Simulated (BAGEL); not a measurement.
**C4H9Cl (1-chloro-2-methylpropane) at RI-MP2/def2-SVP (density fitting with cc-pvqz-jkfit)**

What is the energy change on altering one bond length of C4H9Cl (1-chloro-2-methylpropane) at RI-MP2/def2-SVP (density fitting with cc-pvqz-jkfit)? 

The calculation is run with BAGEL 1.2.2.

3 further runs of the same task are left out: 2 that didn't finish, 1 set aside as unsound or not needed. Runs told in other sessions of the task aren't counted.

## Step 1: The molecule

C4H9Cl: 14 atoms, total charge 0, spin state singlet. As SMILES, `CC(C)CCl`. The shape is that of a PBE0-D4/def2-TZVP optimisation. This is one conformer, not always the lowest.

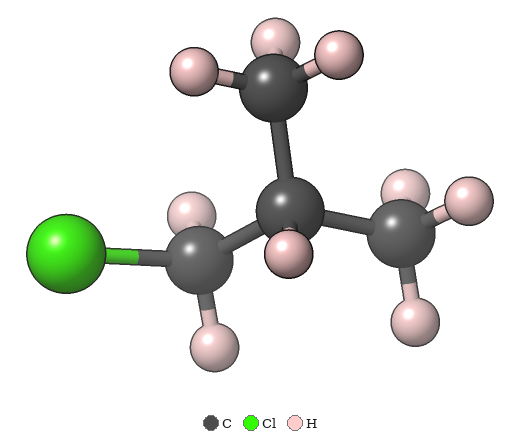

Viewed from a chosen angle; carbon dark grey, chlorine green, hydrogen pink.

## Step 2: A single-point energy at RI-MP2/def2-SVP (density fitting with cc-pvqz-jkfit)

Contents of calc.json:

```json
{ "bagel" : [

{
  "title" : "molecule",
  "basis" : "svp",
  "df_basis" : "cc-pvqz-jkfit",
  "angstrom" : true,
  "geometry" : [
    { "atom" : "C", "xyz" : [   -0.573270,   -0.593040,    1.230530 ] },
    { "atom" : "C", "xyz" : [    0.103090,    0.315580,    0.211180 ] },
    { "atom" : "C", "xyz" : [    1.371860,   -0.317630,   -0.334650 ] },
    { "atom" : "C", "xyz" : [   -0.892750,    0.637200,   -0.886620 ] },
    { "atom" : "Cl", "xyz" : [   -0.284190,    1.857990,   -2.040540 ] },
    { "atom" : "H", "xyz" : [   -0.871270,   -1.541310,    0.772490 ] },
    { "atom" : "H", "xyz" : [   -1.466530,   -0.129320,    1.656610 ] },
    { "atom" : "H", "xyz" : [    0.108850,   -0.824210,    2.051530 ] },
    { "atom" : "H", "xyz" : [    0.364130,    1.259140,    0.704150 ] },
    { "atom" : "H", "xyz" : [    2.081590,   -0.517380,    0.471210 ] },
    { "atom" : "H", "xyz" : [    1.147150,   -1.270280,   -0.825180 ] },
    { "atom" : "H", "xyz" : [    1.858800,    0.331140,   -1.064150 ] },
    { "atom" : "H", "xyz" : [   -1.815620,    1.044250,   -0.473690 ] },
    { "atom" : "H", "xyz" : [   -1.131840,   -0.252120,   -1.472870 ] }
  ]
},
{
  "title" : "hf"
},
{
  "title" : "mp2",
  "ncore" : 9
}

]}
```

Run with:

```
BAGEL_NUM_THREADS=1 BAGEL calc.json > calc.out
```

Standard output:

```text
* using 1 threads per process

  ===============================================================
  ===============================================================

  *** Geometry ***

  { "atom" : "C", "xyz" : [     -1.083323,     -1.120683,      2.325365 ] },
  { "atom" : "C", "xyz" : [      0.194812,      0.596360,      0.399072 ] },
  { "atom" : "C", "xyz" : [      2.592440,     -0.600234,     -0.632397 ] },
  { "atom" : "C", "xyz" : [     -1.687053,      1.204133,     -1.675469 ] },
  { "atom" : "Cl", "xyz" : [     -0.537041,      3.511092,     -3.856062 ] },
  { "atom" : "H", "xyz" : [     -1.646462,     -2.912654,      1.459795 ] },
  { "atom" : "H", "xyz" : [     -2.771340,     -0.244379,      3.130539 ] },
  { "atom" : "H", "xyz" : [      0.205697,     -1.557531,      3.876830 ] },
  { "atom" : "H", "xyz" : [      0.688106,      2.379430,      1.330651 ] },
  { "atom" : "H", "xyz" : [      3.933635,     -0.977707,      0.890458 ] },
  { "atom" : "H", "xyz" : [      2.167799,     -2.400481,     -1.559364 ] },
  { "atom" : "H", "xyz" : [      3.512623,      0.625764,     -2.010952 ] },
  { "atom" : "H", "xyz" : [     -3.431025,      1.973347,     -0.895144 ] },
  { "atom" : "H", "xyz" : [     -2.138868,     -0.476438,     -2.783321 ] },

  Number of auxiliary basis functions:     1031

  Since a DF basis is specified, we compute 2- and 3-index integrals:
    o Being stored without compression. Storage requirement is 0.117 GB

  Number of basis functions:      119
  Number of electrons      :       50

    * METHOD: MOLECULE                             1.72

  *** RHF ***

  === Nuclear Repulsion ===
   231.4014902544

      * DIIS with orbital gradients will be used.

  === RHF iteration (svp) ===
      0       -615.80216697          0.01180918           0.48
      1       -615.93789810          0.00505525           0.47
      2       -615.95838314          0.00128518           0.46
      3       -615.96020576          0.00021758           0.46
      4       -615.96025687          0.00005942           0.47
      5       -615.96026107          0.00001357           0.47
      6       -615.96026139          0.00000565           0.45
      7       -615.96026144          0.00000124           0.46
      8       -615.96026144          0.00000040           0.46
      9       -615.96026144          0.00000014           0.46
     10       -615.96026144          0.00000005           0.47
     11       -615.96026144          0.00000002           0.47
     12       -615.96026144          0.00000000           0.47
    * SCF iteration converged.

    * Permanent dipole moment:
           (    0.208625,     0.560355,    -0.607393) a.u.

    * METHOD: HF                                   6.88

  *** RHF ***

  === Nuclear Repulsion ===
   231.4014902544

      * DIIS with orbital gradients will be used.

  === RHF iteration (svp) ===
      0       -615.96026144          0.00000000           0.45
    * SCF iteration converged.

    * Permanent dipole moment:
           (    0.208625,     0.560355,    -0.607393) a.u.

  === DF-MP2 calculation ===

    * freezing 9 orbitals
    * 3-index integral transformation done
    * assembly done

      MP2 correlation energy:   -0.7159676744      0.38

      MP2 total energy:       -616.6762291159

    * METHOD: MP2                                  1.32

  ===============================================================
```

Run time: 10 s. Hardware: 1 thread of Arm Neoverse V1, shared host; peak memory 0.33 GiB.

## Step 3: The distorted shape at the same level

Contents of input.json:

```json
{ "bagel": [

{
  "title": "molecule",
  "basis": "svp",
  "df_basis": "cc-pvqz-jkfit",
  "angstrom": true,
  "geometry": [
    { "atom": "C", "xyz": [      -0.075358,      -0.753848,       1.779421 ] },
    { "atom": "C", "xyz": [       0.601002,       0.154772,       0.760071 ] },
    { "atom": "C", "xyz": [       1.869772,      -0.478438,       0.214241 ] },
    { "atom": "C", "xyz": [      -0.892750,       0.637200,      -0.886620 ] },
    { "atom": "Cl", "xyz": [      -0.284190,       1.857990,      -2.040540 ] },
    { "atom": "H", "xyz": [      -0.373358,      -1.702118,       1.321381 ] },
    { "atom": "H", "xyz": [      -0.968618,      -0.290128,       2.205501 ] },
    { "atom": "H", "xyz": [       0.606762,      -0.985018,       2.600421 ] },
    { "atom": "H", "xyz": [       0.862042,       1.098332,       1.253041 ] },
    { "atom": "H", "xyz": [       2.579502,      -0.678188,       1.020101 ] },
    { "atom": "H", "xyz": [       1.645062,      -1.431088,      -0.276289 ] },
    { "atom": "H", "xyz": [       2.356712,       0.170332,      -0.515259 ] },
    { "atom": "H", "xyz": [      -1.815620,       1.044250,      -0.473690 ] },
    { "atom": "H", "xyz": [      -1.131840,      -0.252120,      -1.472870 ] }
  ]
},

{
  "title": "hf"
},

{
  "title": "mp2",
  "ncore": 9
}

]}
```

Run with:

```
BAGEL_NUM_THREADS=1 BAGEL input.json > input.out
```

Standard output:

```text
* using 1 threads per process

  ===============================================================
  ===============================================================

  *** Geometry ***

  { "atom" : "C", "xyz" : [     -0.142406,     -1.424566,      3.362618 ] },
  { "atom" : "C", "xyz" : [      1.135729,      0.292477,      1.436326 ] },
  { "atom" : "C", "xyz" : [      3.533357,     -0.904117,      0.404857 ] },
  { "atom" : "C", "xyz" : [     -1.687053,      1.204133,     -1.675469 ] },
  { "atom" : "Cl", "xyz" : [     -0.537041,      3.511092,     -3.856062 ] },
  { "atom" : "H", "xyz" : [     -0.705544,     -3.216537,      2.497048 ] },
  { "atom" : "H", "xyz" : [     -1.830423,     -0.548262,      4.167793 ] },
  { "atom" : "H", "xyz" : [      1.146614,     -1.861414,      4.914084 ] },
  { "atom" : "H", "xyz" : [      1.629023,      2.075547,      2.367904 ] },
  { "atom" : "H", "xyz" : [      4.874552,     -1.281590,      1.927712 ] },
  { "atom" : "H", "xyz" : [      3.108717,     -2.704364,     -0.522111 ] },
  { "atom" : "H", "xyz" : [      4.453540,      0.321881,     -0.973698 ] },
  { "atom" : "H", "xyz" : [     -3.431025,      1.973347,     -0.895144 ] },
  { "atom" : "H", "xyz" : [     -2.138868,     -0.476438,     -2.783321 ] },

  Number of auxiliary basis functions:     1031

  Since a DF basis is specified, we compute 2- and 3-index integrals:
    o Being stored without compression. Storage requirement is 0.117 GB

  Number of basis functions:      119
  Number of electrons      :       50

    * METHOD: MOLECULE                             1.68

  *** RHF ***

  === Nuclear Repulsion ===
   210.1571875963

      * DIIS with orbital gradients will be used.

  === RHF iteration (svp) ===
      0       -615.69670830          0.01126844           0.48
      1       -615.82634209          0.00511037           0.48
      2       -615.84762828          0.00145928           0.48
      3       -615.85015560          0.00053076           0.48
      4       -615.85044883          0.00009131           0.48
      5       -615.85046969          0.00003644           0.50
      6       -615.85047233          0.00001469           0.49
      7       -615.85047282          0.00000479           0.48
      8       -615.85047287          0.00000121           0.48
      9       -615.85047287          0.00000054           0.48
     10       -615.85047287          0.00000017           0.47
     11       -615.85047287          0.00000008           0.47
     12       -615.85047287          0.00000002           0.45
     13       -615.85047287          0.00000001           0.47
    * SCF iteration converged.

    * Permanent dipole moment:
           (   -0.038473,     0.690691,    -0.846109) a.u.

    * METHOD: HF                                   7.54

  *** RHF ***

  === Nuclear Repulsion ===
   210.1571875963

      * DIIS with orbital gradients will be used.

  === RHF iteration (svp) ===
      0       -615.85047287          0.00000000           0.46
    * SCF iteration converged.

    * Permanent dipole moment:
           (   -0.038473,     0.690692,    -0.846110) a.u.

  === DF-MP2 calculation ===

    * freezing 9 orbitals
    * 3-index integral transformation done
    * assembly done

      MP2 correlation energy:   -0.7223678985      0.37

      MP2 total energy:       -616.5728407710

    * METHOD: MP2                                  1.33

  ===============================================================
```

Wall time 11 s (1 thread of Arm Neoverse V1, shared host); peak memory 0.33 GiB.

## Step 4: Summary of results

At RI-MP2/def2-SVP (density fitting with cc-pvqz-jkfit), 9 core orbitals frozen:

```
                                                         quantity          value
                                        first shape: total energy  -616.67623 Eh
         first shape: correlation energy (9 core orbitals frozen)     -716.0 mEh
                                    distorted shape: total energy  -616.57284 Eh
     distorted shape: correlation energy (9 core orbitals frozen)     -722.4 mEh
energy change with the C2–C4 bond stretched from 1.517 to 2.275 Å       2.813 eV
```

In words: One bond (distorted shape) is far stretched, which a spin-restricted single reference describes badly; perturbation theory on it can break down and give far too much correlation. With the C2–C4 bond stretched from 1.517 to 2.275 Å the energy rises by 2.81 eV (271 kJ/mol). The first shape isn't relaxed at this level, so the change isn't measured from a minimum. A restricted reference can't describe the breaking bond well at this length.
